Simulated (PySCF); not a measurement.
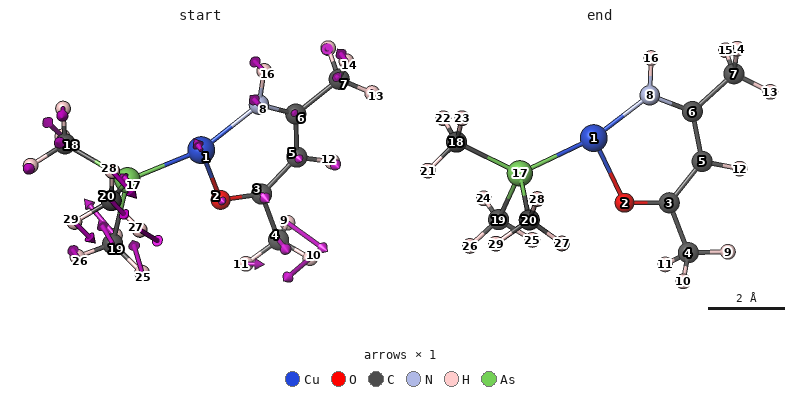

The structure of C₈H₁₇AsCuNO before (left) and after (right) a relaxation, at one scale. The purple arrows give the displacements, at their true length.

Style: ball-and-stick. Shown at a tilt.

The start comes from GFN2-xTB. Its atoms were then displaced at random by about 0.03 Å.

Computed with PySCF 2.14.0, density-fitted response routines, PBE0-D3(BJ)/def2-SVP geometry optimisation, gas phase. 

Q: Describe what moved and what it gained.

A: The largest move after the best rigid fit is that of H9, 2.00 Å. By element the largest moves are H 2.00 Å, C 1.03 Å, N 0.55 Å, Cu 0.46 Å, As 0.33 Å, O 0.27 Å. Some distances before and after: C3–C4 1.676 → 1.512 Å, Cu1–O2 1.892 → 2.048 Å, Cu1–C5 3.079 → 3.192 Å, C20–H28 1.003 → 1.099 Å. Bond angles that change, for instance: Cu1–As17–C20 121.9° → 111.5°, H9–C4–H11 118.1° → 109.0°, Cu1–As17–C18 122.0° → 130.3°. Among other motions, torsion angles change about C3–C4 by about 55°, Cu1–As17 by about 40°. Over 26 geometry steps the energy falls by 1.747 eV.

The PBE0-D3(BJ)/def2-SVP geometry optimisation behind this (29 atoms in its input) took 13 min of wall time on 2 threads of Intel Xeon 6975P-C, with a peak memory of 2.8 GiB. The host was shared, so the time is rough.
